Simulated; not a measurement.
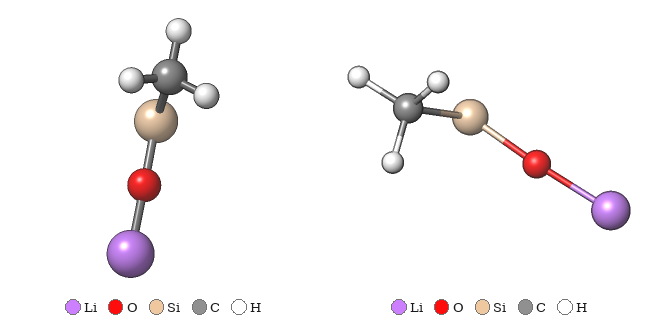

Two views of one molecule.

What does the picture show?

The molecule is CH3LiOSi. The point group is Cs. Coordination, clear cases only: 1 Si bent; 1 C tetrahedral.

The parts below concern this one geometry. Atoms keep their numbers from picture to picture. The geometry was computed by an optimisation with PBE0-D4/def2-TZVP. No frequency run is at hand to confirm it as a minimum.

### Dipole moment

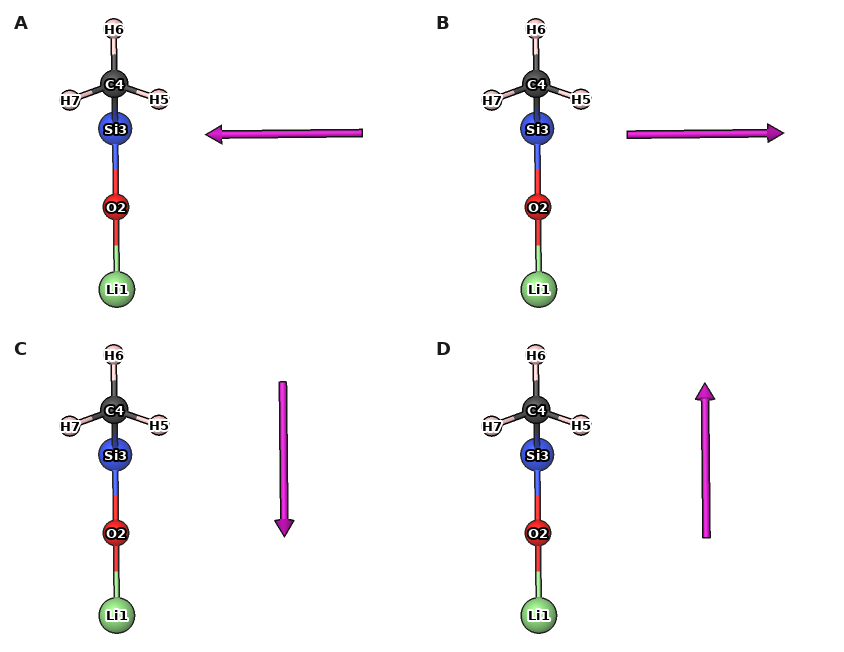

The same molecule four times, each with an arrow. No frequency run is at hand to confirm it as a minimum. Level of theory: RKS PBE0-D4/def2-TZVP.

> Which arrow points along the dipole moment, from the negative to the positive end?

C. The dipole moment is 7.50 D; it points from the side of H6 to the side of Li1 (the outermost atoms at the two ends).

### Electronic properties

No frequency run is at hand to confirm it as a minimum. Method: RKS PBE0-D4/def2-TZVPP.

What does the calculation give?

- HOMO energy (Kohn–Sham orbital): −4.46 eV
- LUMO energy (Kohn–Sham orbital): −1.26 eV
- HOMO–LUMO gap: 3.20 eV
- dispersion correction: −10.6 kJ/mol

### Charges

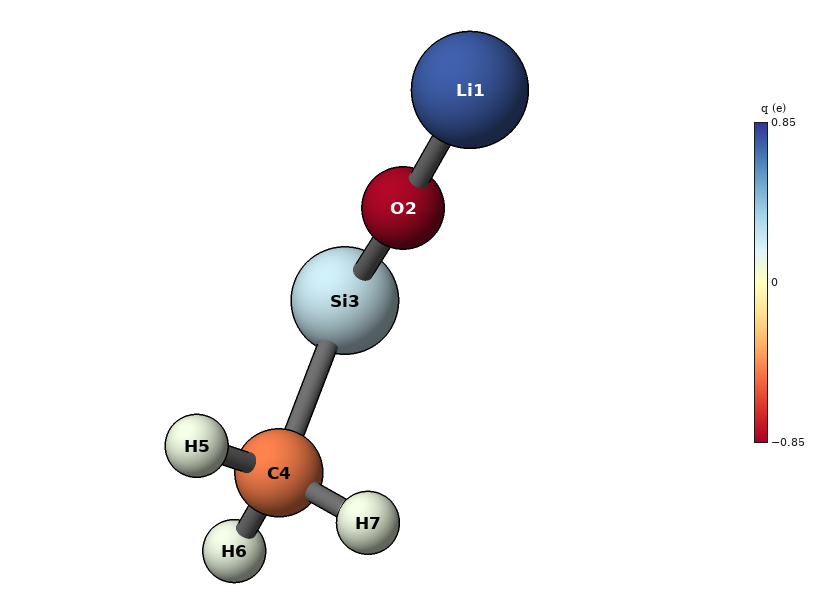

Atoms are coloured by their Mulliken charges. No frequency run is at hand to confirm it as a minimum. Level of theory: RKS PBE0-D4/def2-TZVP.

> Which atom carries the highest charge (most positive or least negative)?

Li1 (0.74 e).

> And the lowest?

O2 (−0.82 e).

List the Mulliken charges.

| atom | value (e) |
| --- | --- |
| Li1 | 0.74 |
| O2 | −0.82 |
| Si3 | 0.24 |
| C4 | −0.46 |
| H5 | 0.10 |
| H6 | 0.11 |
| H7 | 0.10 |

Mulliken values depend strongly on the basis set and can even reverse the polarity of a bond.

Wall time of the runs with 7 atoms in the input: PBE0-D4/def2-TZVPP, 2.9 s; PBE0-D4/def2-TZVP, 30 s. They ran on 2 threads of Arm Neoverse V1. Launch command: `dft run in.yaml --threads 2 --pin off --events-out ev --progress --plain --max-ram 4352MiB`. Each time covers all that its run computed. The hosts were shared, and the program was a development build.
